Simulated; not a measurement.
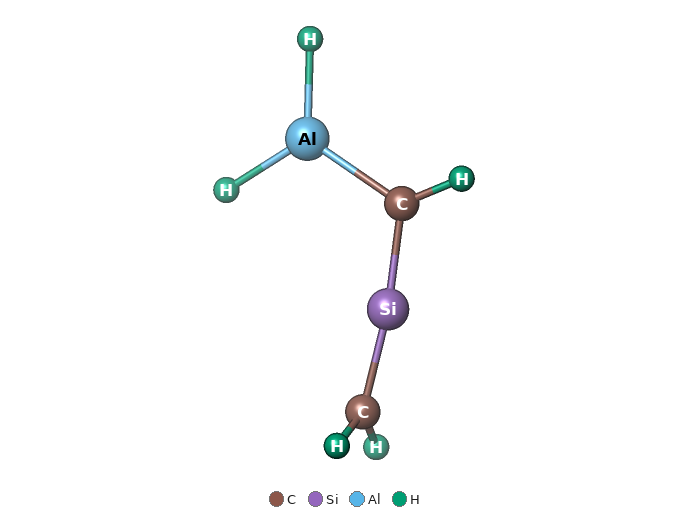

Atoms fade into the background with distance from the viewer. The geometry was computed by an optimisation with PBE0-D4/def2-TZVP. No frequency run is at hand to confirm it as a minimum.

Question: List the symmetry elements and name the point group.

Answer: It has 1 mirror plane, so the point group is Cs. The group has 2 operations. The geometry is achiral, and symmetry allows a dipole moment.

The PBE0-D4/def2-TZVP run behind this (9 atoms in its input) took 32 s on 2 threads of Arm Neoverse V2. The host was shared with other jobs. The program was a development build.
